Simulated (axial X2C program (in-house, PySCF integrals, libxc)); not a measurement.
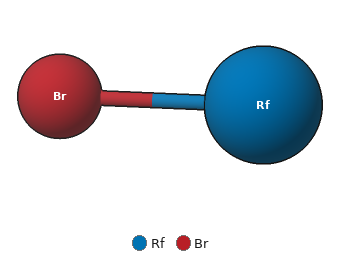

Fig. 1: The molecule at the reference distance of 2.553 Å.

## Run report: RfBr, relativistic diatomic calculation

System: RfBr, single determinant with Ω = 3/2.
Method: BP86, two-component X2C with atomic mean-field Coulomb and Gaunt terms, Rf dyall-v2z, Br dyall-v2z (cores contracted) (axial X2C program (in-house, PySCF integrals, libxc)).

**Input**
```
{"zs": [104, 35], "q": 0, "bas": ["dyall-v2z", "dyall-v2z"], "levels": ["PBE0", "HF", "BP86", "PBE50"], "cc": false, "r0": 2.71, "npts": 10, "nst": 2, "ntry": 6}
```

The line is the task of a batch: nuclear charges, charge, bases, the levels to run, a first guess of the distance and further settings. This report covers BP86 with spin-orbit coupling. The log is that of the reference distance 2.553 Å.

The run was one of a batch that the task file lists, launched with:
```bash
python <driver script> task.json out
```

**Log**
```
two-component X2C + atomic mean field  BP86
basis functions 216  fitting functions 1251  grid points 5802
iter        total energy     max residual
   1     -41250.733576941     7.65e-01
   2     -41250.742069351     1.69e-02
   3     -41250.739340551     1.20e-02
   4     -41250.743352702     1.90e-03
   5     -41250.743209137     2.75e-03
   6     -41250.743422063     2.00e-04
   7     -41250.743423834     4.02e-05
   8     -41250.743423944     2.38e-05
   9     -41250.743423994     9.31e-06
  10     -41250.743423999     4.37e-06
  11     -41250.743424000     4.87e-07
converged
one-electron -57269.56719917  Coulomb 16030.06396959  exact exchange 0.00000000  xc functional -717.18583097  nuclear repulsion 754.48689689  atomic mean-field constant -48.54126033
```

**The points of the curve**

| R (Å) | E (hartree) | dipole (D; origin at the first atom, positive when the second is positive) | highest filled (eV) | lowest empty (eV) |
| --- | --- | --- | --- | --- |
| 2.221 | −41250.709967 | −0.80 | −3.05 | −2.79 |
| 2.323 | −41250.729688 | −1.15 | −3.19 | −2.93 |
| 2.400 | −41250.737962 | −1.46 | −3.30 | −3.04 |
| 2.476 | −41250.742191 | −1.80 | −3.41 | −3.15 |
| 2.553 | −41250.743424 | −2.17 | −3.52 | −3.27 |
| 2.642 | −41250.742091 | −2.62 | −3.65 | −3.39 |
| 2.732 | −41250.738670 | −3.09 | −3.77 | −3.52 |
| 2.847 | −41250.732225 | −3.71 | −3.93 | −3.68 |
| 2.987 | −41250.722546 | −4.46 | −4.11 | −3.86 |
| 3.191 | −41250.707094 | −5.53 | −4.34 | −4.09 |

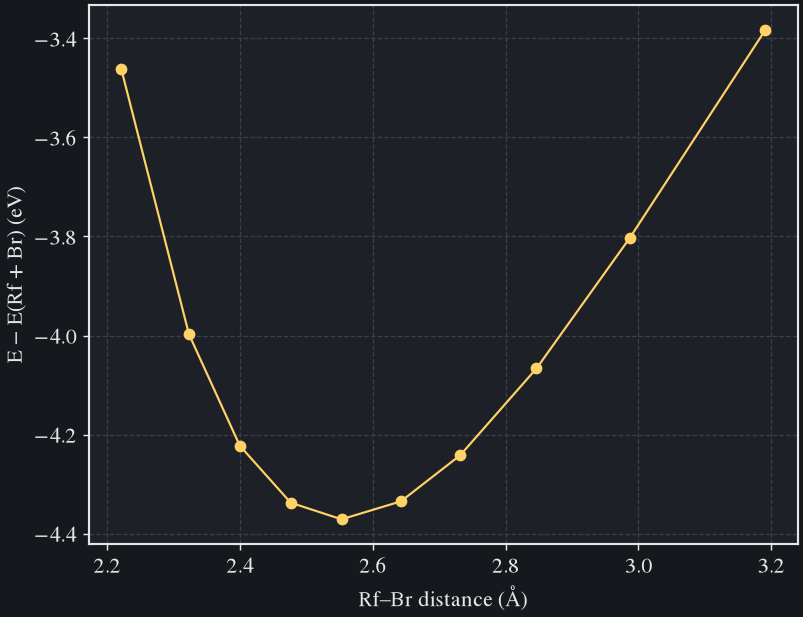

Fig. 2: Energy at 10 bond lengths, for one set of occupations held fixed; the line joins the points. A polynomial of degree 6 through 9 points gives rₑ = 2.553 Å, ωₑ = 213.4 cm⁻¹, ωₑxₑ = 0.42 cm⁻¹ and Bₑ = 0.04245 cm⁻¹. The minimum lies 4.37 eV below Rf + Br, each computed as one determinant at the same level.

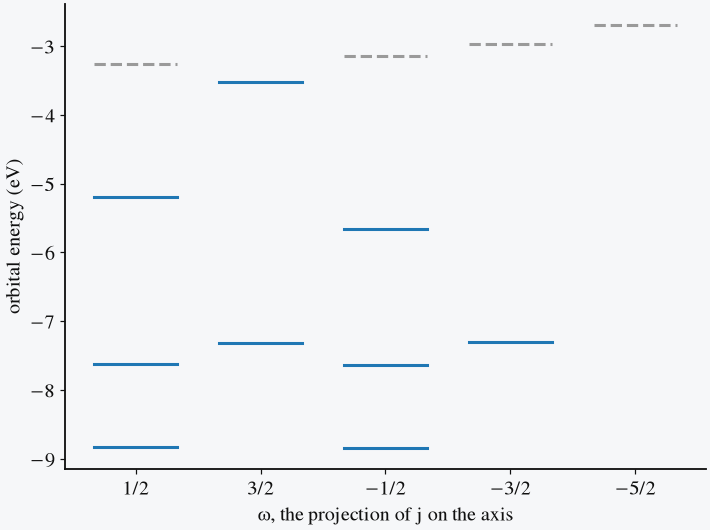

Fig. 3: Orbital energies near the frontier at 2.55 Å, filled (solid) and empty (dashed). The highest filled spinor (3/2; 98 % Rf d) lies at −3.52 eV, the lowest empty one (1/2; 72 % Rf d, 23 % Rf p) at −3.27 eV.

**Results in brief**

- outcome: converged
- bond length rₑ: 2.553 Å
- ωₑ: 213.4 cm⁻¹
- energy at the minimum: −41250.74342 hartree
- depth below the fragments: 4.37 eV
- hardware: 1 CPU thread, shared host
- wall time: 5.8 s
